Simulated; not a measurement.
# CH₆OSi: what the fields show

```xyz
9

Si    0.0195   -0.0218   -0.0222
C    -0.0212    0.0059    1.8592
H    -1.0415   -0.1103    2.2364
H     0.5811   -0.8130    2.2640
H     0.3796    0.9472    2.2436
H     1.4041    0.1550   -0.5193
O    -0.8555    1.2440   -0.6864
H    -1.7958    1.2367   -0.5933
H    -0.5216   -1.3242   -0.5042
```

Method: RHF/cc-pVDZ.

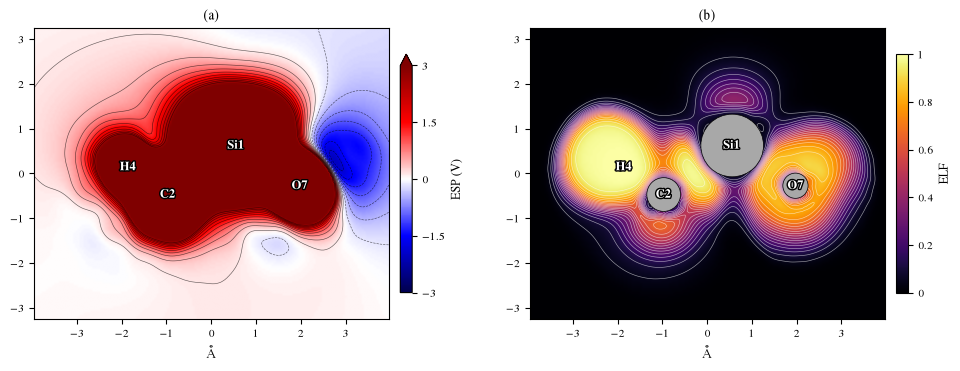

Figure 1. (a) molecular electrostatic potential; (b) electron localisation function on the plane of atoms Si1, C2 and H4. Grey discs cover the atomic cores in the ELF map.

What do the fields say about this system?

Answer. Atoms in the plane: Si, C, H and O.
Si–O (1.68 Å): the ELF peaks at about 0.90 between the atoms (a polar covalent bond).
C–Si (1.88 Å): the ELF peaks at about 1 between the atoms (a covalent bond).
C–H (1.09 Å): the ELF climbs to about 1 towards the hydrogen, as it does in any bond to H; a covalent bond by its length.
The ELF also peaks beside O7, away from the bonds: lone-pair regions.
In this plane, outside the dense part of the molecule, the potential is most negative (−1.7 V) near O7.

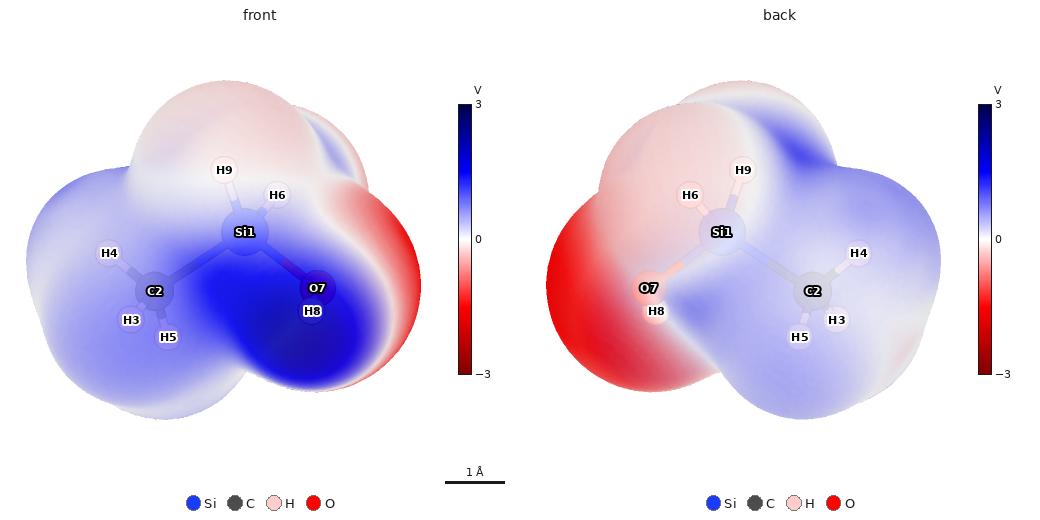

Figure 2. The molecular electrostatic potential painted on the density surface at 0.001 e/bohr³, seen from the front and from behind; the colour scale runs from red (negative) to blue (positive).

Describe the electrostatic potential map.

Answer. The most negative region (about −1.6 V) lies over O7, the most positive (about +2.1 V) over H8. O7 is a likely acceptor of a hydrogen bond.

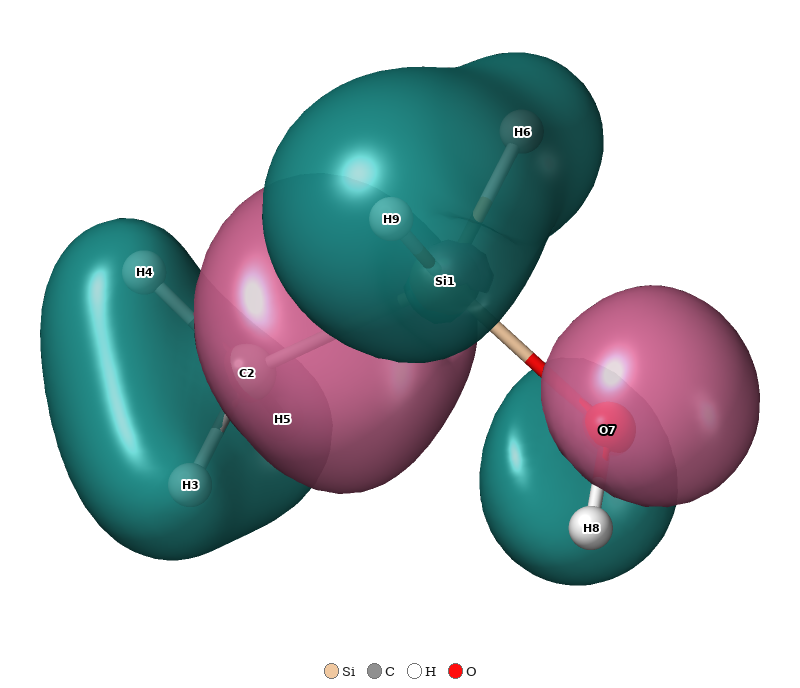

Figure 3. The HOMO at ±0.08 Å⁻³ᐟ² (teal and pink are the two phases), seen at a tilt.

Describe this orbital and give its energy.

Answer. It lies mainly on C2 (about 30 %), Si1 (about 25 %), O7 (about 20 %) and H9 (about 10 %). Its energy is −11.79 eV.

Time and hardware: the run behind this (9 atoms in its input) took 15 s of wall time on one thread of Arm Neoverse V1, with a peak memory of 0.13 GiB. Launch command: `dft run input.yaml --threads 1 --pin off --max-ram 2048MiB --backend cpu --events-out ev --progress --plain --runs-dir out`. The host was shared with other jobs. The program was a development build.
